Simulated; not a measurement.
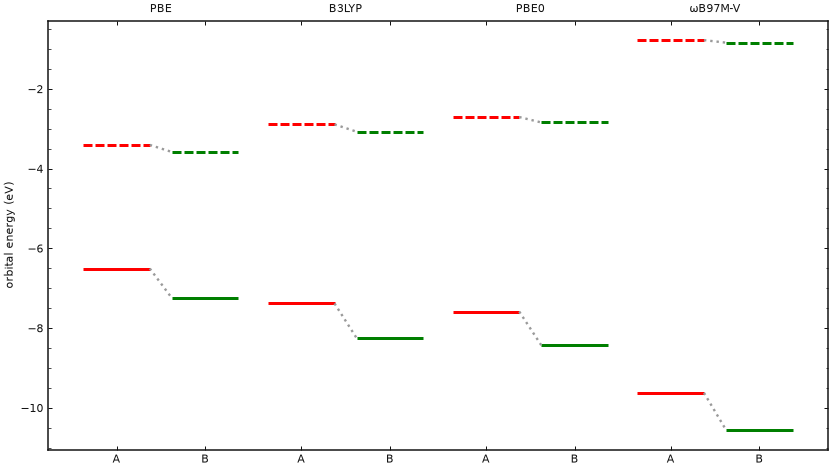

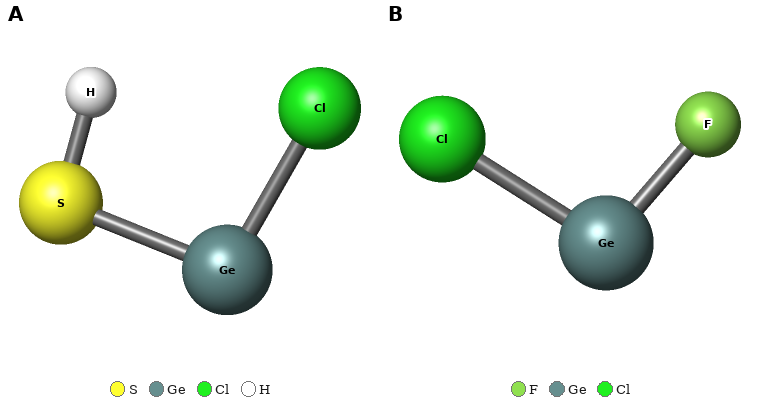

One change: A, GeHSCl (SMILES [SH][Ge][Cl]), becomes B, GeClF (SMILES [F][Ge][Cl]). SH on Ge is replaced by F. HOMO (solid) and LUMO (dashed) computed in def2-TZVPP at PBE0-D4/def2-TZVP geometries, both minima by their frequencies, gas phase.

**What does the change do to HOMO and LUMO?**

PBE: the HOMO falls by 0.75 eV, the LUMO falls by 0.18 eV, and the separation goes from 3.10 to 3.67 eV. B3LYP: the HOMO falls by 0.87 eV, the LUMO falls by 0.18 eV, and the separation goes from 4.49 to 5.18 eV. PBE0: the HOMO falls by 0.85 eV, the LUMO falls by 0.14 eV, and the separation goes from 4.88 to 5.59 eV. ωB97M-V: the HOMO falls by 0.94 eV, the LUMO falls by 0.06 eV, and the separation goes from 8.85 to 9.72 eV.

**Do the functionals agree on the effect?**

They agree on the direction for both levels; the HOMO shift lies between −0.94 and −0.75 eV and the LUMO shift between −0.18 and −0.06 eV, while the separations themselves differ by up to 6.1 eV between functionals.
